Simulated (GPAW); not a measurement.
## H/Pt(110): work function by functional and basis

Wanted: work functions and dipole of H/Pt(110), with the cost of each level.

Main program and level: GPAW 26.7.0; GPAW, PAW setups; slab in vacuum, relaxation, in the first sound run; inputs show where later runs differ.

### Step 1. The starting structure

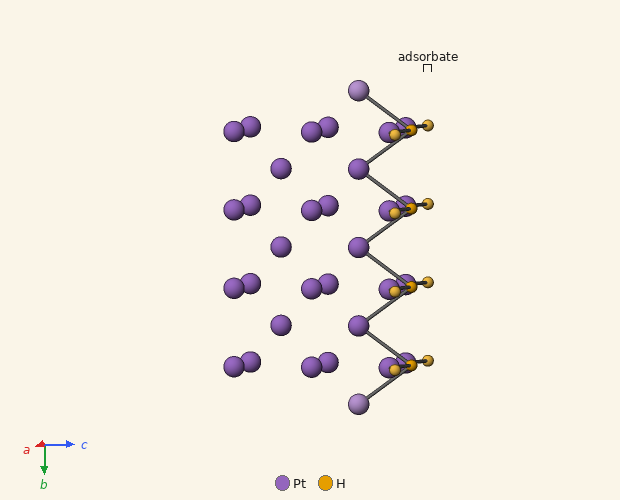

Start, viewed from the side, with the c axis across the page; platinum purple, hydrogen orange. 1×3×1 cells are drawn. Some periodic images of atoms are drawn too.

The cell holds 6 atoms: 5 Pt and 1 H. Its edges and angles: a = 3.920 Å, b = 2.772 Å, c = 20.044 Å, α = 90.0°, β = 90.0°, γ = 90.0°. Vacuum lies along c.

Coordinates:

```cif
data_structure
_symmetry_space_group_name_H-M 'P 1'
_symmetry_Int_Tables_number 1
_cell_length_a 3.9200
_cell_length_b 2.7719
_cell_length_c 20.0437
_cell_angle_alpha 90.000
_cell_angle_beta 90.000
_cell_angle_gamma 90.000
_cell_volume 217.79
loop_
_atom_site_label
_atom_site_type_symbol
_atom_site_fract_x
_atom_site_fract_y
_atom_site_fract_z
_atom_site_occupancy
Pt1 Pt 0.00000 0.00000 0.34924 1
Pt2 Pt 0.50000 0.50000 0.41838 1
Pt3 Pt 0.00000 0.00000 0.48753 1
Pt4 Pt 0.50000 0.50000 0.55667 1
Pt5 Pt 0.00000 0.00000 0.62582 1
H6 H 0.50000 0.00000 0.65076 1
```

### Step 2. Relaxing the atoms

The atoms are relaxed first, since the surface dipole, and with it the work function, follows the positions of the outer layers. The lowest 2 atoms are held at bulk positions and keep their forces.

run.py

```python
import json
import numpy as np
from ase import Atoms
from ase.constraints import FixAtoms
from ase.optimize import BFGS
from gpaw import GPAW, PW

slab = Atoms(
    ['Pt', 'Pt', 'Pt', 'Pt', 'Pt', 'H'],
    positions=[
        [0.00000, 0.00000, 7.00000],
        [1.96000, 1.38593, 8.38593],
        [0.00000, 0.00000, 9.77186],
        [1.96000, 1.38593, 11.15779],
        [0.00000, 0.00000, 12.54372],
        [1.96000, 0.00000, 13.04372]],
    cell=[[3.92, 0.0, 0.0], [0.0, 2.77186, 0.0], [0.0, 0.0, 20.04372]],
    pbc=[True, True, False])

slab.calc = GPAW(mode=PW(500), xc='PBE', kpts={'size': (8, 11, 1), 'gamma': True},
                 occupations={'name': 'fermi-dirac', 'width': 0.1}, nbands='160%',
                 convergence={'density': 1e-05}, maxiter=200,
                 poissonsolver={'dipolelayer': 'xy'},
                 symmetry={'tolerance': 1e-3, 'extra_ids': [1, 1, 0, 0, 0, 0]}, txt='slab.txt')
result = {}
slab.set_constraint(FixAtoms([0, 1]))
path = []
opt = BFGS(slab, maxstep=0.2)
opt.attach(lambda: path.append((slab.get_potential_energy(), slab.positions.tolist(), slab.get_forces().tolist())))
result['relaxed'] = bool(opt.run(fmax=0.03, steps=40))
result['path'] = path
energy = slab.get_potential_energy()
fermi = slab.calc.get_fermi_level()
v = slab.calc.get_electrostatic_potential().mean((0, 1)) - fermi
n = slab.calc.get_pseudo_density().mean((0, 1))
L = slab.cell[2, 2]
z = np.arange(len(v)) * L / len(v)
low, high = slab.positions[:, 2].min(), slab.positions[:, 2].max()
below, above = np.interp([low - 4.8, high + 4.8], z, v)
slopes = [np.interp(x, z, np.gradient(v, z)) for x in (low - 4.8, high + 4.8)]
eps = np.array([[slab.calc.get_eigenvalues(k, s) for k in range(len(slab.calc.get_ibz_k_points()))]
                for s in range(slab.calc.get_number_of_spins())]) - fermi
top, bottom = eps[eps < 0].max(), eps[eps > 0].min()
dipole = slab.get_dipole_moment()[2]
print(f'energy {energy:.4f} eV, Fermi level {fermi:.4f} eV, dipole {dipole:.5f} e A')
print(f'potential 4.8 A off the faces, from the Fermi level: lower {below:.4f} eV, upper {above:.4f} eV')
print(f'slope of the potential there: lower {slopes[0]:.5f}, upper {slopes[1]:.5f} eV/A')
print(f'nearest levels on the mesh: {top:.4f} and {bottom:.4f} eV')
print('magnetic moment', round(slab.get_magnetic_moment(), 3))
result.update(energy=energy, fermi=fermi, dipole=dipole, below=below, above=above, slopes=slopes, edges=[top, bottom],
              z=z.tolist(), v=v.tolist(), n=n.tolist(), positions=slab.positions.tolist(),
              forces=slab.get_forces(apply_constraint=False).tolist(), moments=slab.get_magnetic_moments().tolist())
json.dump(result, open('result.json', 'w'))
```

Started as:

```bash
OMP_NUM_THREADS=1 OPENBLAS_NUM_THREADS=1 python run.py
```

The program printed:

```text
Step          Energy          fmax
BFGS:    0      -33.053954        0.957610
BFGS:    1      -33.074880        0.843111
BFGS:    2      -33.160576        0.530284
BFGS:    3      -33.170201        0.587787
BFGS:    4      -33.183657        0.521071
BFGS:    5      -33.194346        0.313014
BFGS:    6      -33.200300        0.158701
BFGS:    7      -33.201391        0.081100
BFGS:    8      -33.201636        0.049624
BFGS:    9      -33.201922        0.045244
BFGS:   10      -33.202114        0.039291
BFGS:   11      -33.202212        0.029778
energy -33.0526 eV, Fermi level 0.7367 eV, dipole -0.00127 e A
potential 4.8 A off the faces, from the Fermi level: lower 5.3494 eV, upper 5.3736 eV
slope of the potential there: lower -0.00028, upper 0.00031 eV/A
nearest levels on the mesh: -0.0003 and 0.0107 eV
magnetic moment 0.0
```

Elapsed: 54 min, on 1 thread of Arm Neoverse V2, shared host; peak memory 0.41 GiB.

Relaxation path:

| step | energy less that of the first step (eV) | largest force (eV/Å) |
| --- | --- | --- |
| 1 | 0.0000 | 0.9576 |
| 2 | -0.0208 | 0.8431 |
| 3 | -0.1068 | 0.5303 |
| 4 | -0.1168 | 0.5878 |
| 5 | -0.1310 | 0.5211 |
| 6 | -0.1423 | 0.3130 |
| 7 | -0.1485 | 0.1587 |
| 8 | -0.1495 | 0.0811 |
| 9 | -0.1497 | 0.0496 |
| 10 | -0.1498 | 0.0452 |
| 11 | -0.1500 | 0.0393 |
| 12 | -0.1501 | 0.0298 |

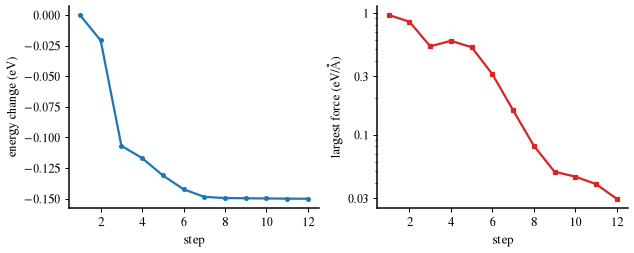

Energy and largest force along the relaxation.

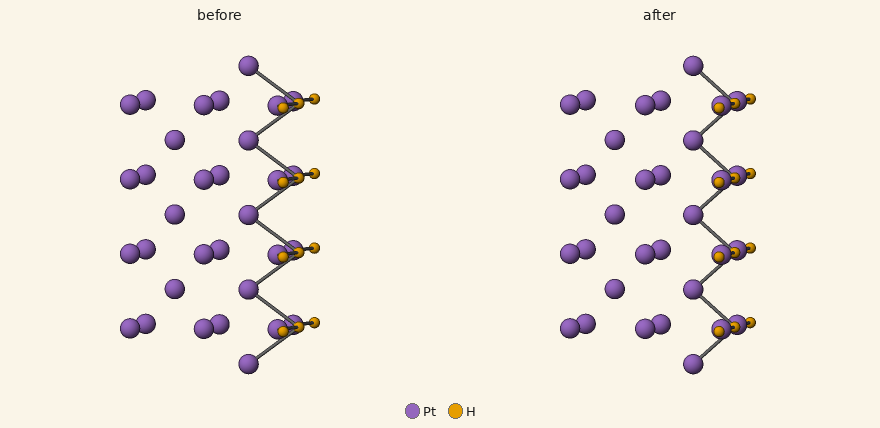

The structure before and after the relaxation, drawn at the same scale.

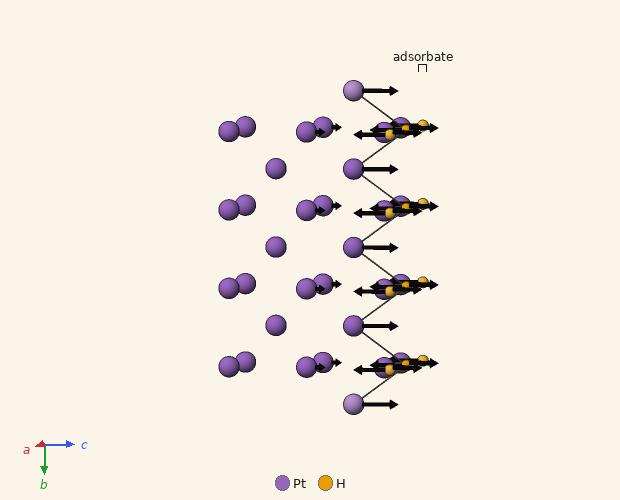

Displacements in the relaxation, exaggerated; the longest in the cell stands for 0.17 Å. 1×3×1 cells are drawn. Some periodic images of atoms are drawn too.

The atoms that moved most (Å):

| atom | dx | dy | dz | length |
| --- | --- | --- | --- | --- |
| Pt4 | 0.000 | 0.000 | 0.175 | 0.175 |
| H6 | 0.000 | 0.000 | -0.154 | 0.154 |
| Pt5 | 0.000 | 0.000 | 0.141 | 0.141 |
| Pt3 | 0.000 | 0.000 | 0.049 | 0.049 |

The relaxed structure:

```
Pt H
1.0
     3.92000    0.00000    0.00000
     0.00000    2.77186    0.00000
     0.00000    0.00000   20.04372
Pt H
5 1
Direct
  0.00000 0.00000 0.34924
  0.50000 0.50000 0.41838
  0.00000 0.00000 0.48996
  0.50000 0.50000 0.56538
  0.00000 0.00000 0.63286
  0.50000 0.00000 0.64307
```

Numbers from this step:

- dipole along the normal: -0.001271 e·Å
- levels nearest the Fermi level on the mesh: -3.28e-4, 0.01068 eV from the Fermi level
- upper work function: 5.374 eV
- lower work function: 5.349 eV

The electrostatic potential energy of an electron (without an applied field's), less the Fermi level, planar mean oscillates, so the rows of the table below give means over windows of 1.43 Å about each position, cut where the curve ends. Its maxima inside the range that stand out by 2 % of the span (Å: eV): 7.7: -7.77, 9.1: -7.38, 10.6: -6.11, 12.0: -8.78. Its minima: 7.1: -14.8, 8.4: -15.7, 9.8: -15.6, 11.4: -15.7, 12.7: -17.0.

The electrostatic potential energy of an electron (without an applied field's), less the Fermi level, planar mean by z; means over each step:

```
z (Å)  electrostatic potential energy of an electron (without an applied field's), less the Fermi level, planar mean (eV)
 0.71                                                                                                                5.35
 2.15                                                                                                                5.35
 3.58                                                                                                                5.34
 5.01                                                                                                                5.03
 6.44                                                                                                               -5.04
 7.87                                                                                                               -11.7
 9.30                                                                                                               -11.4
10.73                                                                                                               -10.5
12.16                                                                                                               -12.8
13.59                                                                                                               -1.45
15.02                                                                                                                5.23
16.45                                                                                                                5.37
17.88                                                                                                                5.37
19.31                                                                                                                5.37
```

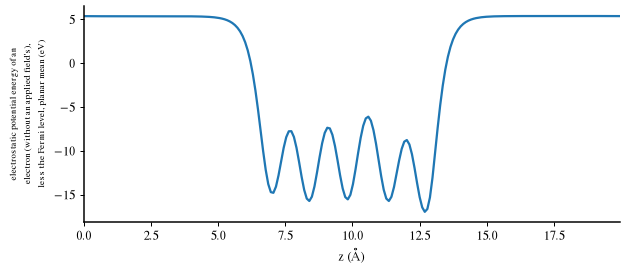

Electrostatic potential energy of an electron (without an applied field's), less the Fermi level, planar mean against z.

The pseudo valence density, planar mean oscillates, so the rows of the table below give means over windows of 1.34 Å about each position, cut where the curve ends. Its maxima inside the range that stand out by 2 % of the span (Å: e/Å³): 7.1: 1.50, 8.4: 1.56, 9.7: 1.51, 11.3: 1.53, 12.6: 1.55. Its minima: 7.6: 0.657, 9.2: 0.608, 10.5: 0.553, 12.0: 0.686.

The pseudo valence density, planar mean by z; means over each step:

```
z (Å)  pseudo valence density, planar mean (e/Å³)
 3.35                                      1.4e-4
 4.69                                     0.00544
 6.03                                       0.264
 7.37                                        1.04
 8.71                                        1.03
10.05                                        1.02
11.39                                        1.07
12.73                                        1.05
14.07                                      0.0906
15.41                                     0.00188
16.75                                      4.9e-5
```

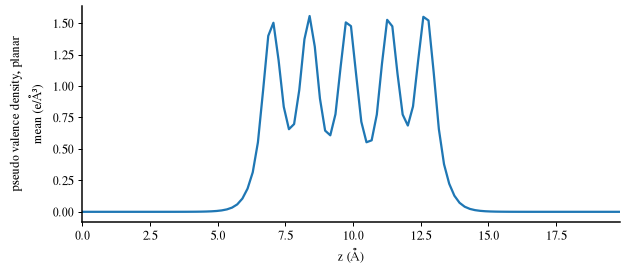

Pseudo valence density, planar mean against z.

The relaxation lowered the energy of the cell by 0.150 eV (energies extrapolated to zero smearing; the optimiser's log prints free energies). The largest force left on a free atom is 0.030 eV/Å.

### Step 3. Plane waves, PBE

With the geometry fixed, the planar mean of the potential gives the vacuum level on each side.

This step: GPAW, PAW setups; slab in vacuum (GPAW 26.7.0).

Edit run.py of step 2 so:

```diff
@@ -3,4 +3,2 @@
 from ase import Atoms
-from ase.constraints import FixAtoms
-from ase.optimize import BFGS
 from gpaw import GPAW, PW
@@ -12,6 +10,6 @@
         [1.96000, 1.38593, 8.38593],
-        [0.00000, 0.00000, 9.77186],
-        [1.96000, 1.38593, 11.15779],
-        [0.00000, 0.00000, 12.54372],
-        [1.96000, 0.00000, 13.04372]],
+        [0.00000, 0.00000, 9.82056],
+        [1.96000, 1.38593, 11.33235],
+        [0.00000, 0.00000, 12.68493],
+        [1.96000, 0.00000, 12.88942]],
     cell=[[3.92, 0.0, 0.0], [0.0, 2.77186, 0.0], [0.0, 0.0, 20.04372]],
@@ -23,10 +21,4 @@
                  poissonsolver={'dipolelayer': 'xy'},
-                 symmetry={'tolerance': 1e-3, 'extra_ids': [1, 1, 0, 0, 0, 0]}, txt='slab.txt')
+                 symmetry={'tolerance': 1e-3}, txt='slab.txt')
 result = {}
-slab.set_constraint(FixAtoms([0, 1]))
-path = []
-opt = BFGS(slab, maxstep=0.2)
-opt.attach(lambda: path.append((slab.get_potential_energy(), slab.positions.tolist(), slab.get_forces().tolist())))
-result['relaxed'] = bool(opt.run(fmax=0.03, steps=40))
-result['path'] = path
 energy = slab.get_potential_energy()
```

The program printed:

```text
energy -33.0526 eV, Fermi level 0.7367 eV, dipole -0.00144 e A
potential 4.8 A off the faces, from the Fermi level: lower 5.3495 eV, upper 5.3735 eV
slope of the potential there: lower -0.00024, upper 0.00028 eV/A
nearest levels on the mesh: -0.0003 and 0.0107 eV
magnetic moment 0.0
```

Run time: 8.6 min. Hardware: 1 thread; peak memory 0.4 GiB.

Numbers from this step:

```yaml
dipole_along_the_normal: -0.001439 e·Å
levels_nearest_the_fermi_level_on_the_mesh: -2.88e-4, 0.01069 eV from the Fermi level
```

The electrostatic potential energy of an electron (without an applied field's), less the Fermi level, planar mean oscillates, so the rows of the table below give means over windows of 1.43 Å about each position, cut where the curve ends. Its maxima inside the range that stand out by 2 % of the span (Å: eV): 7.7: -7.77, 9.1: -7.38, 10.6: -6.11, 12.0: -8.78. Its minima: 7.1: -14.8, 8.4: -15.7, 9.8: -15.6, 11.4: -15.7, 12.7: -17.0.

Electrostatic potential energy of an electron (without an applied field's), less the Fermi level, planar mean against z; means over each step:

(Unchanged from step 2.)

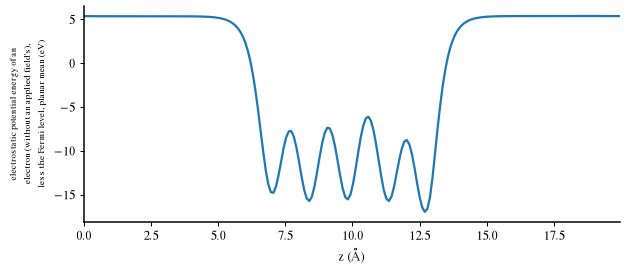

Electrostatic potential energy of an electron (without an applied field's), less the Fermi level, planar mean against z.

The pseudo valence density, planar mean oscillates, so the rows of the table below give means over windows of 1.34 Å about each position, cut where the curve ends. Its maxima inside the range that stand out by 2 % of the span (Å: e/Å³): 7.1: 1.50, 8.4: 1.56, 9.7: 1.51, 11.3: 1.53, 12.6: 1.55. Its minima: 7.6: 0.657, 9.2: 0.608, 10.5: 0.553, 12.0: 0.686.

The pseudo valence density, planar mean by z; means over each step:

(Unchanged from step 2.)

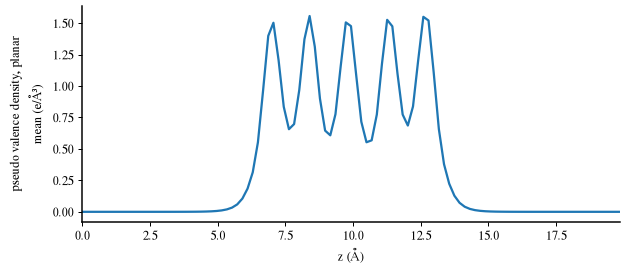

Pseudo valence density, planar mean, plotted against z.

Force by atom:

```
atom  x (eV/Å)  y (eV/Å)  z (eV/Å)   size
 Pt1     0.000     0.000     0.600  0.600
 Pt2     0.000     0.000    -0.546  0.546
 Pt3     0.000     0.000    -0.004  0.004
 Pt4     0.000     0.000     0.008  0.008
 Pt5     0.000     0.000    -0.029  0.029
  H6     0.000     0.000    -0.030  0.030
```

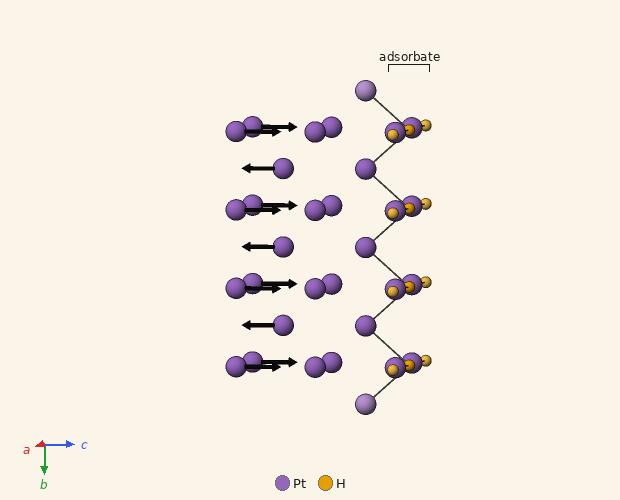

Force as arrows, the longest 0.600 eV/Å. 1×3×1 cells are drawn. Some periodic images of atoms are drawn too.

The potential is flat to 2.8e-4 eV/Å where it is read, so the vacuum is wide enough.

### Step 4. Self-consistent run: xc = "revPBE"

The same geometry under revPBE, to see how far the functional moves the levels against the vacuum.

Edit run.py of step 3 so:

```diff
@@ -17,3 +17,3 @@
 
-slab.calc = GPAW(mode=PW(500), xc='PBE', kpts={'size': (8, 11, 1), 'gamma': True},
+slab.calc = GPAW(mode=PW(500), xc='revPBE', kpts={'size': (8, 11, 1), 'gamma': True},
                  occupations={'name': 'fermi-dirac', 'width': 0.1}, nbands='160%',
```

The program printed:

```text
energy -30.5231 eV, Fermi level 0.8442 eV, dipole -0.00195 e A
potential 4.8 A off the faces, from the Fermi level: lower 5.2032 eV, upper 5.2358 eV
slope of the potential there: lower -0.00025, upper 0.00026 eV/A
nearest levels on the mesh: -0.0007 and 0.0089 eV
magnetic moment 0.0
```

Elapsed: 8.1 min, on 1 thread; peak memory 0.4 GiB.

Numbers from this step:

```yaml
dipole_along_the_normal: -0.001954 e·Å
levels_nearest_the_fermi_level_on_the_mesh: -7.12e-4, 0.008901 eV from the Fermi level
upper_work_function: 5.236 eV
lower_work_function: 5.203 eV
```

The electrostatic potential energy of an electron (without an applied field's), less the Fermi level, planar mean oscillates, so the rows of the table below give means over windows of 1.43 Å about each position, cut where the curve ends. Its maxima inside the range that stand out by 2 % of the span (Å: eV): 7.7: -7.83, 9.1: -7.44, 10.6: -6.17, 12.0: -8.84. Its minima: 7.1: -14.9, 8.4: -15.8, 9.8: -15.6, 11.4: -15.8, 12.7: -17.0.

Electrostatic potential energy of an electron (without an applied field's), less the Fermi level, planar mean against z; means over each step:

```
z (Å)  electrostatic potential energy of an electron (without an applied field's), less the Fermi level, planar mean (eV)
 0.71                                                                                                                5.21
 2.15                                                                                                                5.20
 3.58                                                                                                                5.20
 5.01                                                                                                                4.88
 6.44                                                                                                               -5.13
 7.87                                                                                                               -11.7
 9.30                                                                                                               -11.4
10.73                                                                                                               -10.6
12.16                                                                                                               -12.8
13.59                                                                                                               -1.53
15.02                                                                                                                5.10
16.45                                                                                                                5.23
17.88                                                                                                                5.24
19.31                                                                                                                5.23
```

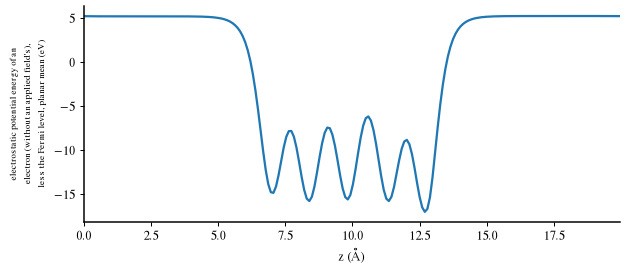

Electrostatic potential energy of an electron (without an applied field's), less the Fermi level, planar mean against z.

The pseudo valence density, planar mean oscillates, so the rows of the table below give means over windows of 1.34 Å about each position, cut where the curve ends. Its maxima inside the range that stand out by 2 % of the span (Å: e/Å³): 7.1: 1.50, 8.4: 1.56, 9.7: 1.51, 11.3: 1.53, 12.6: 1.55. Its minima: 7.6: 0.656, 9.2: 0.608, 10.5: 0.552, 12.0: 0.685.

Table of pseudo valence density, planar mean by z; means over each step:

```
z (Å)  pseudo valence density, planar mean (e/Å³)
 3.35                                      1.4e-4
 4.69                                     0.00533
 6.03                                       0.264
 7.37                                        1.04
 8.71                                        1.03
10.05                                        1.02
11.39                                        1.07
12.73                                        1.05
14.07                                      0.0903
15.41                                     0.00183
16.75                                      5.1e-5
```

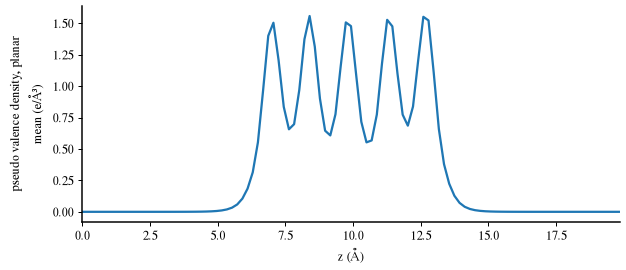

Pseudo valence density, planar mean, plotted against z.

Force by atom:

```csv
atom,x (eV/Å),y (eV/Å),z (eV/Å),size
Pt1,0.000,0.000,0.401,0.401
Pt2,0.000,0.000,-0.564,0.564
Pt3,0.000,0.000,0.007,0.007
Pt4,0.000,0.000,0.012,0.012
Pt5,0.000,0.000,0.153,0.153
H6,0.000,0.000,-0.009,0.009
```

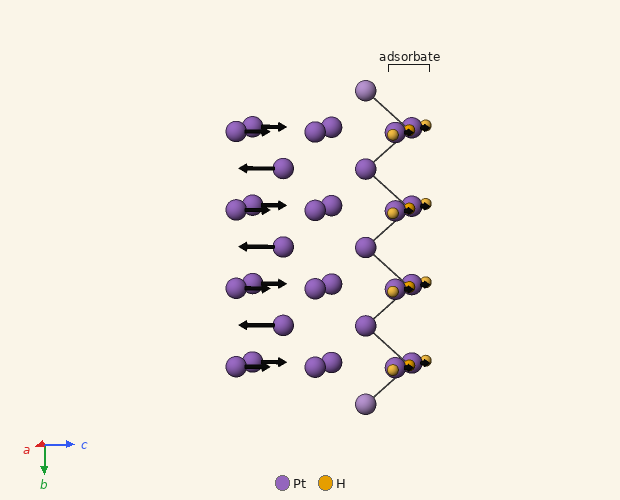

Force as arrows, the longest 0.564 eV/Å. 1×3×1 cells are drawn. Some periodic images of atoms are drawn too.

The upper face's work function is 5.236 eV, against 5.374 eV in the first plane-wave PBE run at this geometry.

[end of part 1 of 2]

[Logs are printed without paths, hosts, clocks, repeated set-up lines and the standing remarks that a program may print on its own settings, such as how far it seeks lower states.]

[Hosts, paths, dates, database ids (printed as entryN), source tags and the programs' standing remarks are cut or masked in the printed files.]
